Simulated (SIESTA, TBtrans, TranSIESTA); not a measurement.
# Transport through Ge chain with one bond drawn out by 0.3 Å, first of a series, part 3 of 3

How does the conductance change along a series of junctions, the first being Ge chain with one bond drawn out by 0.3 Å? The current runs along the third cell vector; the first and last atoms are layers of the leads.

SIESTA 5.4.2, TranSIESTA 5.4.2 and TBtrans 5.4.2; PBE, numerical atomic orbitals (DZP), PseudoDojo norm-conserving files converted to PSML; Green functions with half-infinite leads (the session's first sound run).

So far, transmission at the Fermi level: step 4 (transmission at zero bias, case stretch 0.3 Å) 2.74; step 6 (another cell, case stretch 0.7 Å) 1.83; step 8 (another cell, case stretch 1.2 Å) 0.755.

## Step 10: T(E) at 0 V, case stretch 1.8 Å

This step: PBE, numerical atomic orbitals (DZP), PseudoDojo norm-conserving files converted to PSML; open system by non-equilibrium Green functions (TBtrans 5.4.2).

TBT.fdf

```
TS.Voltage 0 eV
%block TBT.k
  1 0 0 0.0
  0 1 0 0.0
  0 0 1 0.0
%endblock TBT.k
%block TBT.Contour.line
  from -2.0125 eV to 2.0125 eV
  delta 0.025 eV
  method mid-rule
%endblock TBT.Contour.line
TBT.T.Bulk true
TBT.DOS.Gf true
TBT.T.Eig 3
TBT.Elecs.Eta 0.0001 eV
TBT.DOS.A true
TBT.Current.Orb true
%include DEV.fdf
```

Run with:

```sh
$ OMP_NUM_THREADS=1 mpirun -n 2 tbtrans TBT.fdf > s3.tbt0.out
```

Log:

```text
[set-up: chosen lines alone; mixer, timer, moment and ruler lines and repeats of a warning are left out throughout]
                           *  WELCOME TO TBtrans  *
reinit: Reading from file TBT.fdf
reinit: System Label: DEV
tbt: Number of transport k-points = 1
tbt: Electronic temperature (reference)             =  300.0000 K
tbt: No applied bias
tbt:           >> Electrodes <<
tbt: >> Left
tbt:   Chemical shift                               =    0.000000 eV
tbt:   Electronic temperature                       =  300.000000 K
[...]
tbt:   Chemical shift                               =    0.000000 eV
tbt:   Electronic temperature                       =  300.000000 K
tbt:   Electrode self-energy imaginary Eta          =  0.1000E-03 eV
ts:              >> TBtrans contour <<
 Left principal cell is perfect!
 Right principal cell is perfect!
Region (4): [A]-device
  [ 5 -- 8 ]
  [ 1 -- 4 ]
  [ 5 -- 7 ]
  [ 9 -- 12 ]
  [ 6 -- 8 ]
Region (3): [TRI] device region
tbt: [memory] sum of electrode and sparse: 1.043 MB
tbt: Estimated file size of DEV.TBT.nc: 2.499 MB
[...]
Currents (ensure entire Fermi function window):
Left -> Right, V [V] / I [A]:  0.00000     V /  0.00000     A
Left -> Right, V [V] / P [W]:  0.00000     V /  0.00000     W
```

Elapsed: 4.5 s, on 2 MPI ranks of Arm Neoverse V1, shared host; peak memory 0.19 GiB.

One spin. Transmission against energy, zero at the Fermi level:

```csv
energy (eV),transmission
-2.000,0.0647
-1.500,0.0781
-1.000,0.0959
-0.500,0.149
0.000,0.196
0.500,0.211
1.000,0.227
1.500,0.250
2.000,0.280
```

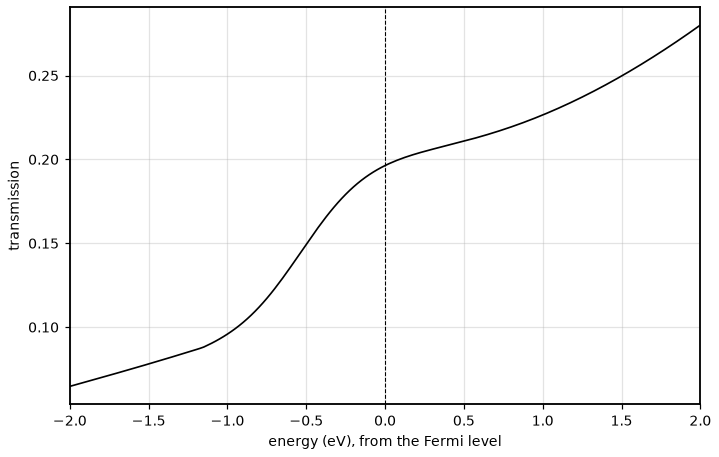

Transmission, plotted against energy.

The conductance is 0.196 G0, 0.072 times that of the case stretch 0.3 Å. The largest eigenchannels at the Fermi level pass 0.13, 0.035 and 0.035. The thermopower is negative, since T(E) rises through the Fermi level. By hand: Mott's formula S = −(π²k²T/3e) d ln T/dE has the factor 7.33 µV/K × eV at 300 K; T(−0.05 eV) = 0.1939 and T(+0.05 eV) = 0.1985 give a slope of 0.237 per eV and S ≈ -1.74 µV/K, against -1.76 from the full integral.

## Step 11: Self-consistent junction, 0 V, case stretch 2.5 Å

This step: PBE, numerical atomic orbitals (DZP), PseudoDojo norm-conserving files converted to PSML; open system by non-equilibrium Green functions (TranSIESTA 5.4.2).

Changed here: stretch 2.5 Å.

DEV.fdf

```
SystemLabel DEV
NumberOfAtoms 12
NumberOfSpecies 1
%block ChemicalSpeciesLabel
  1 32 Ge
%endblock ChemicalSpeciesLabel
LatticeConstant 1.0 Ang
%block LatticeVectors
  9.000000 0.000000 0.000000
  0.000000 9.000000 0.000000
  0.000000 0.000000 30.700000
%endblock LatticeVectors
AtomicCoordinatesFormat Ang
%block AtomicCoordinatesAndAtomicSpecies
  4.500000 4.500000 1.175000 1
  4.500000 4.500000 3.525000 1
  4.500000 4.500000 5.875000 1
  4.500000 4.500000 8.225000 1
  4.500000 4.500000 10.575000 1
  4.500000 4.500000 12.925000 1
  4.500000 4.500000 17.775000 1
  4.500000 4.500000 20.125000 1
  4.500000 4.500000 22.475000 1
  4.500000 4.500000 24.825000 1
  4.500000 4.500000 27.175000 1
  4.500000 4.500000 29.525000 1
%endblock AtomicCoordinatesAndAtomicSpecies
XC.Functional GGA
XC.Authors PBE
PAO.BasisSize DZP
PAO.EnergyShift 0.01 Ry
PAO.SplitNorm 0.15
Mesh.Cutoff 250 Ry
ElectronicTemperature 300 K
Spin non-polarized
MaxSCFIterations 200
SCF.MustConverge true
SCF.DM.Tolerance 0.002
SCF.H.Tolerance 0.03 eV
TS.SCF.DM.Tolerance 0.0001
TS.SCF.H.Tolerance 2.205e-04 Ry
SCF.Mixer.Method Pulay
SCF.Mixer.Weight 0.1
SCF.Mixer.History 10
WriteMullikenPop 1
%block kgrid.MonkhorstPack
  1 0 0 0.0
  0 1 0 0.0
  0 0 5 0.0
%endblock kgrid.MonkhorstPack
%block TS.Elecs
  Left
  Right
%endblock TS.Elecs
%block TS.Elec.Left
  HS ELEC.TSHS
  DM-init bulk
  chemical-potential Left
  semi-inf-direction -A3
  electrode-position 1
  bulk true
  Eta 0.0001 eV
  Out-of-core true
  tbt.Out-of-core false
%endblock TS.Elec.Left
%block TS.Elec.Right
  HS ELEC.TSHS
  DM-init bulk
  chemical-potential Right
  semi-inf-direction +A3
  electrode-position end -1
  bulk true
  Eta 0.0001 eV
  Out-of-core true
  tbt.Out-of-core false
%endblock TS.Elec.Right
%block TS.ChemPots
  Left
  Right
%endblock TS.ChemPots
%block TS.ChemPot.Left
  mu V/2
  contour.eq
    begin
      C-Left
      T-Left
    end
%endblock TS.ChemPot.Left
%block TS.Contour.C-Left
  part circle
  from -50.0 eV + V/2 to -10 kT + V/2
  points 25
  method g-legendre
%endblock TS.Contour.C-Left
%block TS.Contour.T-Left
  part tail
  from prev to inf
  points 10
  method g-fermi
%endblock TS.Contour.T-Left
%block TS.ChemPot.Right
  mu -V/2
  contour.eq
    begin
      C-Right
      T-Right
    end
%endblock TS.ChemPot.Right
%block TS.Contour.C-Right
  part circle
  from -50.0 eV - V/2 to -10 kT - V/2
  points 25
  method g-legendre
%endblock TS.Contour.C-Right
%block TS.Contour.T-Right
  part tail
  from prev to inf
  points 10
  method g-fermi
%endblock TS.Contour.T-Right
TS.Elecs.Neglect.Principal true
TS.Contours.Eq.Pole 2.5 eV
%block TS.Contours.nEq
  neq
%endblock TS.Contours.nEq
%block TS.Contour.nEq.neq
  part line
  from -|V|/2 - 5 kT to |V|/2 + 5 kT
  delta 0.02 eV
  method mid-rule
%endblock TS.Contour.nEq.neq
SaveElectrostaticPotential true
DM.UseSaveDM true
SolutionMethod transiesta
TS.Voltage 0 eV
TS.SCF.dQ.Converge false
TS.Contours.nEq.Eta 0.005 eV
```

Run with:

```sh
$ OMP_NUM_THREADS=1 mpirun -n 2 siesta DEV.fdf > s4.scf0.out
```

Log:

```text
[...]
initatomlists: Number of atoms, orbitals, and projectors:     12   216   216
siesta: k-grid: Number of k-points = 3
ts: Voltage                                         =    0.0000 Volts
Attempting to read DM, EDM from TSDE file... Failed...
Attempting to read DM from file... Failed...
InitMesh: MESH = 90 x 90 x 300 = 2430000
[...]
iscf     Eharris(eV)        E_KS(eV)     FreeEng(eV)     dDmax    Ef(eV) dHmax(eV)
[...]
ts-scf:   11   -33475.930168   -33475.965339   -33475.965339  0.000776 -4.549258  0.143097
[...]
ts-q:    54.965    55.013     1.000    55.013     1.000 -0.221E-01
ts-scf:   14   -33475.814343   -33475.812241   -33475.812241  0.000060 -4.549258  0.001077
[...]
SCF Convergence by DM+H criterion
max |DM_out - DM_in|         :     0.0000597853
max |H_out - H_in|      (eV) :     0.0010772983
     Q(TS) - Q(dev)          :    -0.0220797371
SCF cycle converged after 14 iterations
Total charge                  [Q]  :    167.97792
Excess charge                [dQ]  : -2.20797E-02
siesta:         Total =  -29129.998938
siesta:         Fermi =      -4.549258
dhscf: Vacuum level (max, mean) =    0.016058   -0.089119 eV
Job completed
```

The job ended after 38 s (2 MPI ranks; peak memory 0.7 GiB).

The open region is not held to a fixed charge; it ends 0.022 electron under neutrality, which is small.

## Step 12: Transmission at zero bias, case stretch 2.5 Å

This step: PBE, numerical atomic orbitals (DZP), PseudoDojo norm-conserving files converted to PSML; open system by non-equilibrium Green functions (TBtrans 5.4.2).

TBT.fdf is that of step 10.

Run with:

```sh
$ OMP_NUM_THREADS=1 mpirun -n 2 tbtrans TBT.fdf > s4.tbt0.out
```

Log:

```text
[set-up: chosen lines alone; mixer, timer, moment and ruler lines and repeats of a warning are left out throughout]
                           *  WELCOME TO TBtrans  *
reinit: Reading from file TBT.fdf
reinit: System Label: DEV
tbt: Number of transport k-points = 1
tbt: Electronic temperature (reference)             =  300.0000 K
tbt: No applied bias
tbt:           >> Electrodes <<
tbt: >> Left
tbt:   Chemical shift                               =    0.000000 eV
tbt:   Electronic temperature                       =  300.000000 K
[...]
tbt:   Chemical shift                               =    0.000000 eV
tbt:   Electronic temperature                       =  300.000000 K
tbt:   Electrode self-energy imaginary Eta          =  0.1000E-03 eV
ts:              >> TBtrans contour <<
 Left principal cell is perfect!
 Right principal cell is perfect!
Region (4): [A]-device
  [ 5 -- 8 ]
  [ 1 -- 4 ]
  [ 5 -- 6 ]
  [ 9 -- 12 ]
  [ 7 -- 8 ]
Region (3): [TRI] device region
tbt: [memory] sum of electrode and sparse: 1.012 MB
tbt: Estimated file size of DEV.TBT.nc: 2.242 MB
[...]
Currents (ensure entire Fermi function window):
Left -> Right, V [V] / I [A]:  0.00000     V /  0.00000     A
Left -> Right, V [V] / P [W]:  0.00000     V /  0.00000     W
```

Elapsed: 4.5 s, on 2 MPI ranks; peak memory 0.2 GiB.

One spin. The transmission by energy, zero at the Fermi level:

```csv
energy (eV),transmission
-2.0000,0.00940
-1.7500,0.0108
-1.5000,0.0123
-1.2500,0.0139
-1.0000,0.0160
-0.7500,0.0191
-0.5000,0.0235
-0.2500,0.0283
0.0000,0.0323
0.2500,0.0356
0.5000,0.0388
0.7500,0.0424
1.0000,0.0464
1.2500,0.0509
1.5000,0.0560
1.7500,0.0617
2.0000,0.0681
```

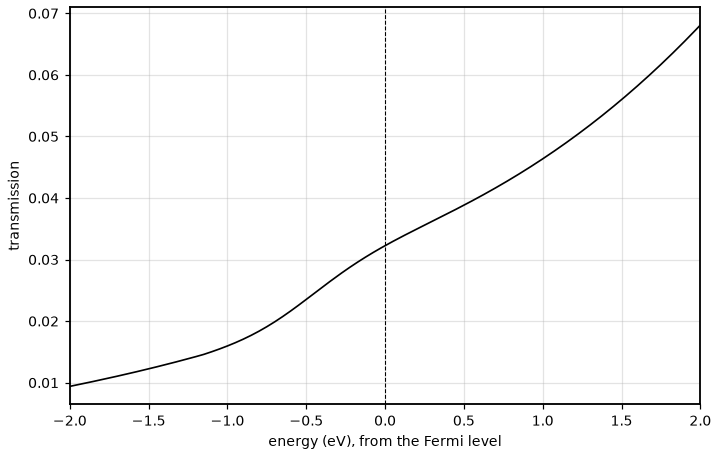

Transmission, plotted against energy.

The conductance is 0.0322 G0, 0.012 times that of the case stretch 0.3 Å. The largest eigenchannels at the Fermi level pass 0.025, 0.0037 and 0.0037. The thermopower is negative, since T(E) rises through the Fermi level. By hand: Mott's formula S = −(π²k²T/3e) d ln T/dE has the factor 7.33 µV/K × eV at 300 K; T(−0.05 eV) = 0.03154 and T(+0.05 eV) = 0.03296 give a slope of 0.442 per eV and S ≈ -3.24 µV/K, against -3.25 from the full integral.

## Step 13: The junction at zero bias, box 9 × 9 × 31.4 Å, case stretch 3.2 Å

This step: PBE, numerical atomic orbitals (DZP), PseudoDojo norm-conserving files converted to PSML; open system by non-equilibrium Green functions (TranSIESTA 5.4.2).

Changed here: stretch 3.2 Å.

DEV.fdf: that of step 11 with these lines changed.

```diff
@@ -10,3 +10,3 @@
   0.000000 9.000000 0.000000
-  0.000000 0.000000 30.700000
+  0.000000 0.000000 31.400000
 %endblock LatticeVectors
@@ -20,8 +20,8 @@
   4.500000 4.500000 12.925000 1
-  4.500000 4.500000 17.775000 1
-  4.500000 4.500000 20.125000 1
-  4.500000 4.500000 22.475000 1
-  4.500000 4.500000 24.825000 1
-  4.500000 4.500000 27.175000 1
-  4.500000 4.500000 29.525000 1
+  4.500000 4.500000 18.475000 1
+  4.500000 4.500000 20.825000 1
+  4.500000 4.500000 23.175000 1
+  4.500000 4.500000 25.525000 1
+  4.500000 4.500000 27.875000 1
+  4.500000 4.500000 30.225000 1
 %endblock AtomicCoordinatesAndAtomicSpecies
```

Run with:

```sh
$ OMP_NUM_THREADS=1 mpirun -n 2 siesta DEV.fdf > s5.scf0.out
```

Log:

```text
[...]
initatomlists: Number of atoms, orbitals, and projectors:     12   216   216
siesta: k-grid: Number of k-points = 3
ts: Voltage                                         =    0.0000 Volts
Attempting to read DM, EDM from TSDE file... Failed...
Attempting to read DM from file... Failed...
InitMesh: MESH = 90 x 90 x 300 = 2430000
[...]
iscf     Eharris(eV)        E_KS(eV)     FreeEng(eV)     dDmax    Ef(eV) dHmax(eV)
[...]
ts-scf:   11   -33475.879371   -33475.836410   -33475.836410  0.001000 -4.546670  0.063530
[...]
ts-q:    54.973    55.013     0.995    55.013     0.995 -0.230E-01
ts-scf:   14   -33475.765143   -33475.769286   -33475.769286  0.000087 -4.546670  0.000085
[...]
SCF Convergence by DM+H criterion
max |DM_out - DM_in|         :     0.0000868746
max |H_out - H_in|      (eV) :     0.0000846863
     Q(TS) - Q(dev)          :    -0.0229866277
SCF cycle converged after 14 iterations
Total charge                  [Q]  :    167.97701
Excess charge                [dQ]  : -2.29866E-02
siesta:         Total =  -29129.955983
siesta:         Fermi =      -4.546670
dhscf: Vacuum level (max, mean) =    0.016058   -0.106036 eV
Job completed
```

Wall time 37 s (2 MPI ranks); peak memory 0.68 GiB.

The open region is not held to a fixed charge; it ends 0.023 electron under neutrality, which is small.

## Step 14: T(E) at 0 V, box 9 × 9 × 31.4 Å, case stretch 3.2 Å

This step: PBE, numerical atomic orbitals (DZP), PseudoDojo norm-conserving files converted to PSML; open system by non-equilibrium Green functions (TBtrans 5.4.2).

TBT.fdf is that of step 12.

Run with:

```sh
$ OMP_NUM_THREADS=1 mpirun -n 2 tbtrans TBT.fdf > s5.tbt0.out
```

Log:

```text
[set-up: chosen lines alone; mixer, timer, moment and ruler lines and repeats of a warning are left out throughout]
                           *  WELCOME TO TBtrans  *
reinit: Reading from file TBT.fdf
reinit: System Label: DEV
tbt: Number of transport k-points = 1
tbt: Electronic temperature (reference)             =  300.0000 K
tbt: No applied bias
tbt:           >> Electrodes <<
tbt: >> Left
tbt:   Chemical shift                               =    0.000000 eV
tbt:   Electronic temperature                       =  300.000000 K
[...]
tbt:   Chemical shift                               =    0.000000 eV
tbt:   Electronic temperature                       =  300.000000 K
tbt:   Electrode self-energy imaginary Eta          =  0.1000E-03 eV
ts:              >> TBtrans contour <<
 Left principal cell is perfect!
 Right principal cell is perfect!
Region (4): [A]-device
  [ 5 -- 8 ]
  [ 1 -- 4 ]
  [ 5 -- 6 ]
  [ 9 -- 12 ]
  [ 7 -- 8 ]
Region (4): [TRI] device region
tbt: [memory] sum of electrode and sparse: 0.990 MB
tbt: Estimated file size of DEV.TBT.nc: 1.966 MB
[...]
Currents (ensure entire Fermi function window):
Left -> Right, V [V] / I [A]:  0.00000     V /  0.00000     A
Left -> Right, V [V] / P [W]:  0.00000     V /  0.00000     W
```

It took 4.3 s on 2 MPI ranks; peak memory 0.2 GiB.

One spin. The transmission by energy, zero at the Fermi level:

```csv
energy (eV),transmission
-2.000,9.4e-4
-1.800,0.00108
-1.600,0.00123
-1.400,0.00140
-1.200,0.00159
-1.000,0.00182
-0.800,0.00210
-0.600,0.00244
-0.400,0.00286
-0.200,0.00331
0.000,0.00378
0.200,0.00425
0.400,0.00475
0.600,0.00530
0.800,0.00592
1.000,0.00660
1.200,0.00737
1.400,0.00823
1.600,0.00920
1.800,0.0103
2.000,0.0115
```

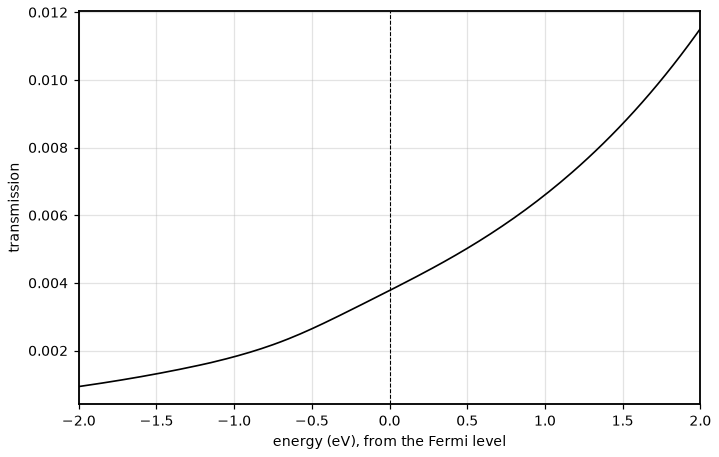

Transmission, plotted against energy.

The conductance is 0.00378 G0, 0.0014 times that of the case stretch 0.3 Å. The largest eigenchannels at the Fermi level pass 0.0033, 2.3e-4 and 2.3e-4. The thermopower is negative, since T(E) rises through the Fermi level.

## Step 15: The series together

The runs compared:

```csv
case,conductance (G₀),thermopower (μV/K)
stretch 0.3 Å,2.738,0.03172
stretch 0.7 Å,1.824,0.006610
stretch 1.2 Å,0.7542,-0.5667
stretch 1.8 Å,0.1962,-1.757
stretch 2.5 Å,0.03225,-3.248
stretch 3.2 Å,0.003777,-4.529
```

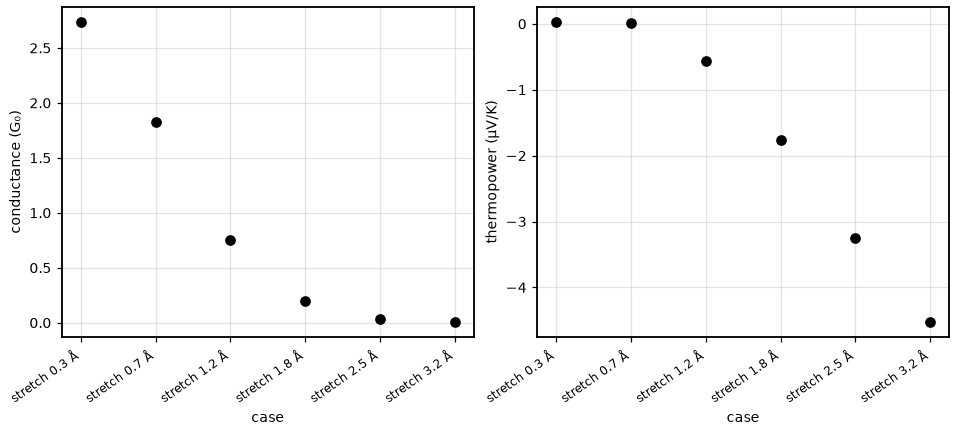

The series as plots.

The runs together. Transmission against energy, zero at the Fermi level:

```csv
energy (eV),stretch 0.3 Å,stretch 0.7 Å,stretch 1.2 Å,stretch 1.8 Å,stretch 2.5 Å,stretch 3.2 Å
-2.0000,0.913,0.617,0.261,0.0647,0.00940,9.4e-4
-1.7500,0.918,0.633,0.277,0.0713,0.0108,0.00111
-1.5000,0.922,0.646,0.292,0.0781,0.0123,0.00131
-1.2500,0.925,0.658,0.306,0.0852,0.0139,0.00154
-1.0000,1.86,0.823,0.345,0.0959,0.0160,0.00182
-0.7500,2.49,1.24,0.450,0.117,0.0191,0.00218
-0.5000,2.68,1.61,0.602,0.149,0.0235,0.00265
-0.2500,2.73,1.79,0.714,0.179,0.0283,0.00320
-0.0500,2.74,1.82,0.751,0.194,0.0315,0.00366
0.0000,2.74,1.83,0.755,0.196,0.0323,0.00378
0.2500,2.73,1.80,0.754,0.205,0.0356,0.00437
0.5000,2.71,1.76,0.742,0.211,0.0388,0.00502
0.7500,2.69,1.72,0.733,0.218,0.0424,0.00576
1.0000,2.68,1.69,0.731,0.227,0.0464,0.00660
1.2500,2.67,1.68,0.736,0.237,0.0509,0.00758
1.5000,2.66,1.67,0.748,0.250,0.0560,0.00870
1.7500,2.66,1.68,0.766,0.264,0.0617,0.0100
2.0000,2.66,1.69,0.788,0.280,0.0681,0.0115
```

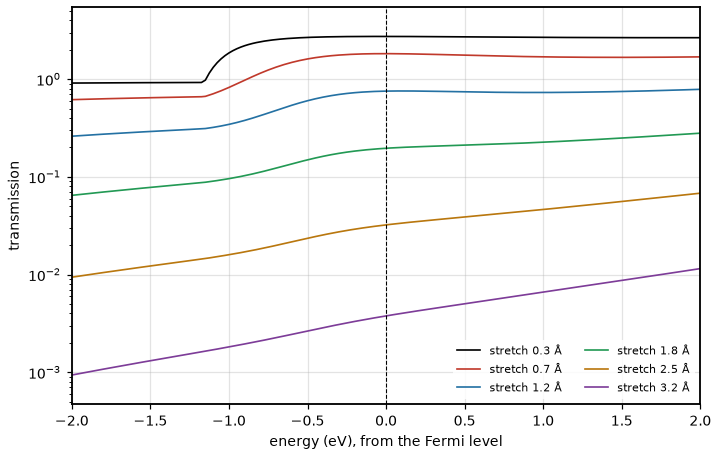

Transmission, plotted against energy.

## Step 16: The series

This step: conductance over a series of junctions (SIESTA post-processed).

The members are gathered to read the trend.

Conductance against stretch:

```csv
stretch (Å),"conductance (G0 = 2e²/h, a cell)"
0.30,2.74
0.70,1.82
1.20,0.754
1.80,0.196
2.50,0.0322
3.20,0.00378
```

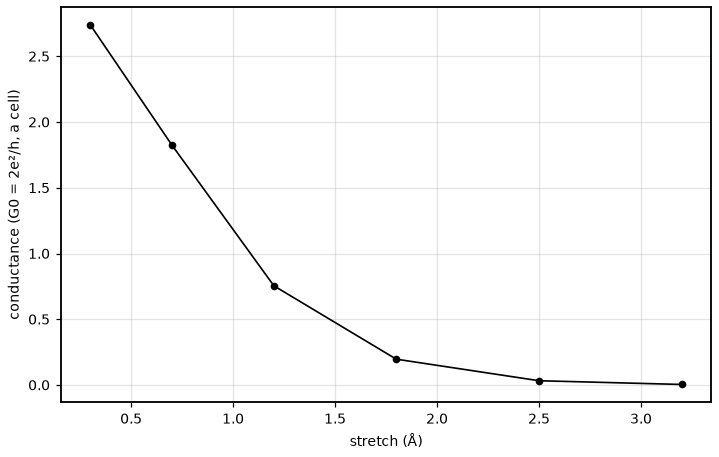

Conductance against stretch.

Table of thermopower by stretch:

```csv
stretch (Å),thermopower (μV/K)
0.30,0.0317
0.70,0.00661
1.20,-0.567
1.80,-1.76
2.50,-3.25
3.20,-4.53
```

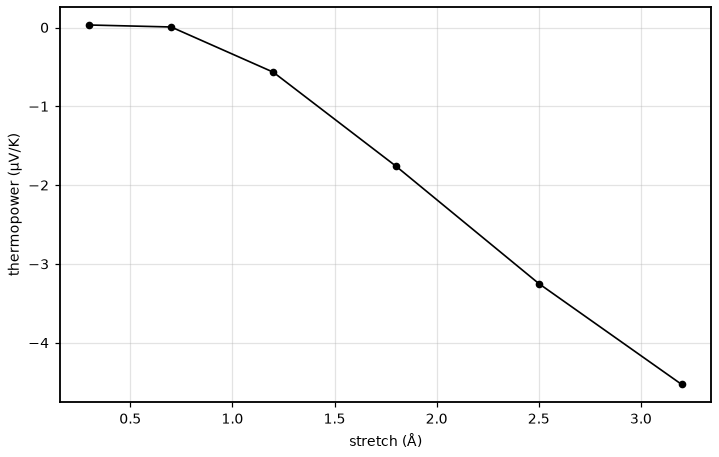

Thermopower, plotted against stretch.

## Step 17: What came out

```json
{
  "conductance, stretch 0.3 Å": "2.74 G₀",
  "conductance, stretch 3.2 Å": "0.00378 G₀"
}
```

The conductance goes from 2.74 to 0.00378 G0 as the stretch goes from 0.3 to 3.2 Å, falling at every step. In the case stretch 0.3 Å the junction passes 91 % of what the lead's channels allow, close to ballistic. The geometry stands as built, unrelaxed; at zero bias the first case bears forces up to 0.73 eV/Å on atoms away from the electrode layers. The gap nears the reach of the confined orbitals, which cut the vacuum tails short, so tunnelling comes out too weak there. The leads are evenly spaced chains of single atoms, an idealisation: real ones can dimerise or buckle, and some carry moments. Of the session's 22 records, 8 are not shown: repeated electrode runs and relaxations, cycles of the same form as earlier ones, some side tests of settings, or summaries that rest on unsound runs.

[Logs are printed without paths, hosts, clocks, repeated set-up lines and the standing remarks that a program may print on its own settings, such as how far it seeks lower states.]

[Hosts, paths, dates, database ids (printed as entryN), source tags and the programs' standing remarks are cut or masked in the printed files.]

[The hand estimate by Mott's formula is printed only where it lies within 25 % of the full integral.]
